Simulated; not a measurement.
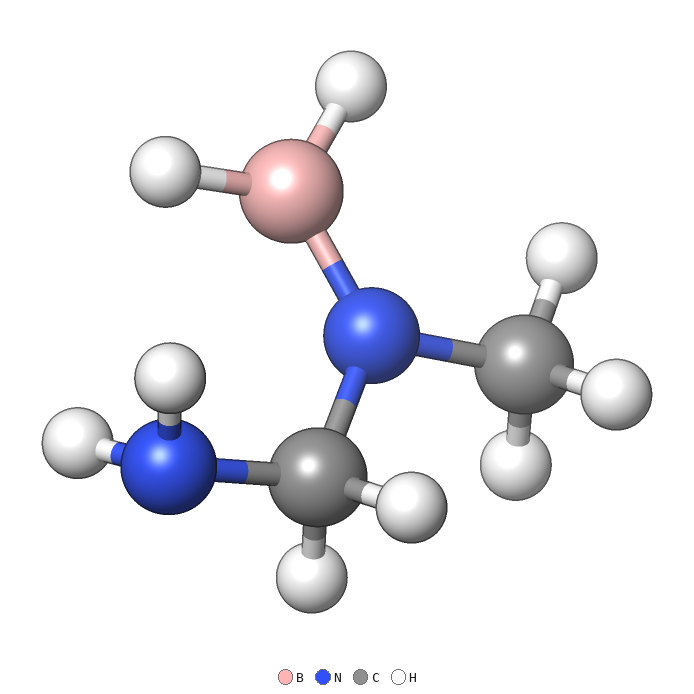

The picture shows a molecular structure as a ball-and-stick model. Every bond is drawn as one stick, whatever its order.

The computed structure is the end point of a PBE0-D4/def2-TZVP optimisation. No frequency run is at hand to confirm it as a minimum.

Question: Give the formula.

Answer: C₂H₉BN₂, 14 atoms: 2 carbon, 9 hydrogen, 1 boron and 2 nitrogen.

Question: Which point group does it belong to?

Answer: Cs.

Question: Does it have rings?

Answer: It has no ring.

Question: How many bonds of each kind are drawn?

Answer: 5 C–H, 3 C–N, 2 B–H, 2 N–H, 1 B–N.

More results for the same structure follow; atom numbers are the same in all pictures, views and colours differ.

## Levels of theory compared

No frequency run is at hand to confirm it as a minimum. Program: an electronic-structure code.

At this fixed geometry, give HOMO–LUMO gap (eV) at these levels: B3LYP-D4/def2-TZVPP; PBE-D4/def2-TZVPP; PBE0-D4/def2-TZVPP; r2SCAN-D4/def2-TZVPP; ωB97M-V/def2-TZVPP; ωB97X-V/def2-TZVPP.

| level | HOMO–LUMO gap (eV) |
| --- | --- |
| B3LYP-D4/def2-TZVPP | 7.02 |
| PBE-D4/def2-TZVPP | 5.13 |
| PBE0-D4/def2-TZVPP | 7.52 |
| r2SCAN-D4/def2-TZVPP | 5.79 |
| ωB97M-V/def2-TZVPP | 11.62 |
| ωB97X-V/def2-TZVPP | 11.98 |

## Dipole moment

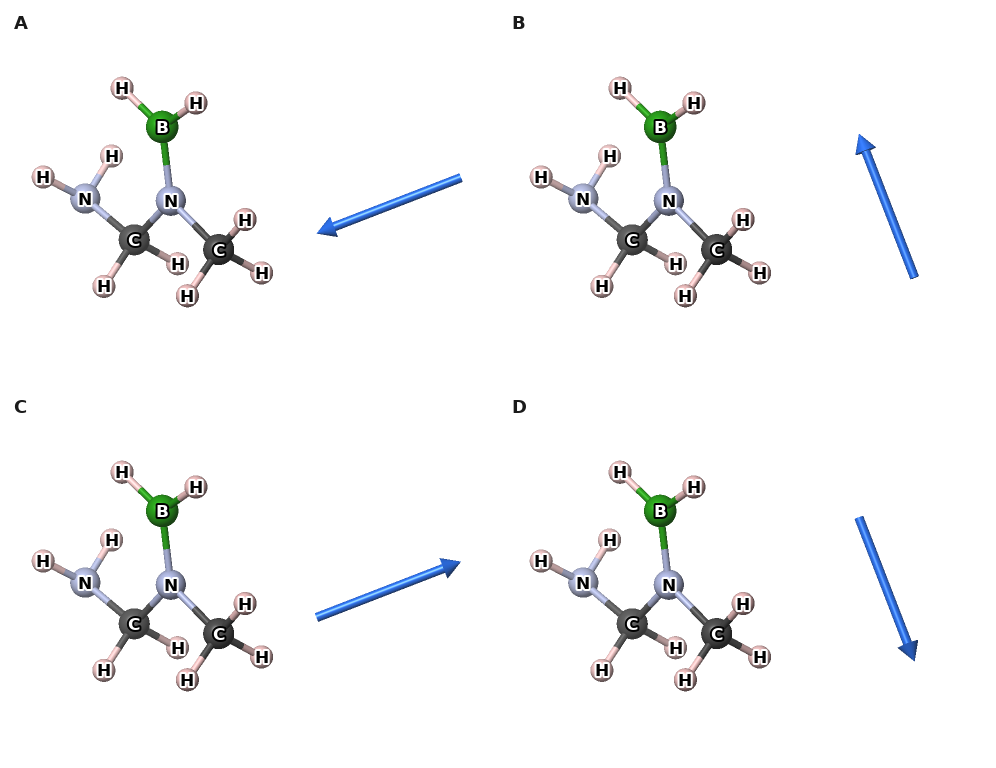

The same molecule four times, each with an arrow. No frequency run is at hand to confirm it as a minimum. Properties computed with RKS PBE-D4/def2-TZVPP.

Question: Which arrow points along the dipole moment, from the negative to the positive end?

Answer: D. The dipole moment is 1.28 D.

## Charges

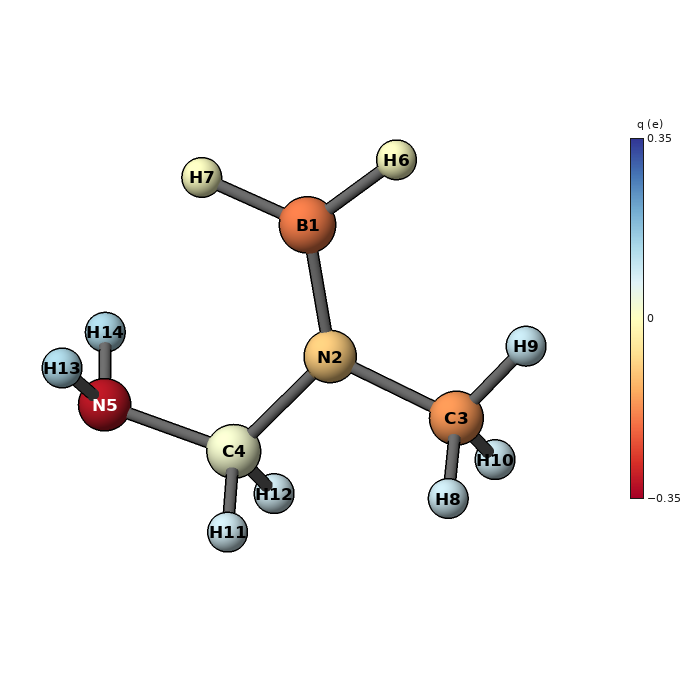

Atoms are coloured by their Mulliken charges. No frequency run is at hand to confirm it as a minimum. Level of theory: RKS B3LYP-D4/def2-TZVPP.

Question: Which atom carries the highest charge (most positive or least negative)?

Answer: H13, H14 (0.13 e).

Question: And the lowest?

Answer: N5 (−0.31 e).

Give the Mulliken charges atom by atom.

| atom | value (e) |
| --- | --- |
| B1 | −0.19 |
| N2 | −0.09 |
| C3 | −0.16 |
| C4 | 0.02 |
| N5 | −0.31 |
| H6 | 0.00 |
| H7 | 0.00 |
| H8 | 0.09 |
| H9 | 0.10 |
| H10 | 0.09 |
| H11 | 0.09 |
| H12 | 0.09 |
| H13 | 0.13 |
| H14 | 0.13 |

Mulliken values depend strongly on the basis set and can even reverse the polarity of a bond.

Wall time of the runs with 14 atoms in the input: PBE-D4/def2-TZVPP single point, 1.2 s; PBE0-D4/def2-TZVPP single point, 1.2 s; r2SCAN-D4/def2-TZVPP single point, 1.8 s; B3LYP-D4/def2-TZVPP single point, 1.9 s; wB97X-V/def2-TZVPP single point, 3 s; wB97M-V/def2-TZVPP single point, 4 s; PBE0-D4/def2-TZVP relaxation, 10 s. They ran on 4 threads of AMD EPYC 9R45. Launch command: `dft run in.yaml --threads 4 --pin off --events-out ev --progress --plain --max-ram 10444MiB`. The times give a sense of scale, and aren't a controlled comparison. The hosts were shared with other jobs. The program was a development build.
